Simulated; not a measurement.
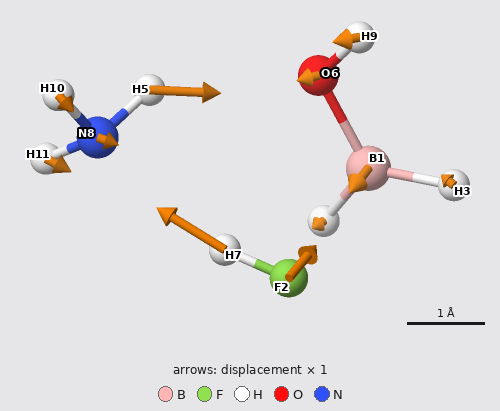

A relaxation of BNH₇OF. The starting structure is drawn; orange arrows show the displacements, at their true length. The two geometries are superimposed by the best rigid fit.

A ball-and-stick model, seen at a tilt.

The run was meant to prepare an end point of a later path (reaction) calculation, from a guessed geometry; whether the relaxed structure still is that end point isn't judged here.

All numbers below come from UKS B3LYP/def2-SVP. (collinear spin; force threshold 0.03 eV/Å; at most 50 steps)

> Atoms of which element are displaced furthest, and by how much?

Hydrogen: up to 1.07 Å, against 0.77 Å for fluorine.

> What happened in the run?

An H atom moves most after the best rigid fit: 1.07 Å. By element the largest moves are H 1.07 Å, F 0.77 Å, B 0.54 Å, O 0.32 Å, N 0.30 Å. Near-neighbour distances that change, for instance: B–F 2.706 → 1.411 Å, H–N 2.302 → 1.025 Å, F–H 0.917 → 2.166 Å, H–O 2.270 → 1.037 Å. New bonds form: B–F (2.71 → 1.41 Å), H–N (2.30 → 1.03 Å), H–O (2.27 → 1.04 Å). Bonds break: F–H (0.92 → 2.17 Å), H–N (1.02 → 1.60 Å). Among the angles between lasting bonds that change: H–B–O 119.5° → 103.5°, H–B–O 115.9° → 103.7°, H–B–H 124.4° → 117.4°. Over 22 accepted moves (26 points after the start) the energy falls by 87.3 kJ/mol. Largest force component: 2.1 eV/Å at the start, 0.029 eV/Å at the end. The line search rejected the trial steps at points 3, 11, 14, 23 of the run, counted from 0. Cost: 82 s on 2 threads of Arm Neoverse V1 (shared host), peak memory 0.23 GiB.
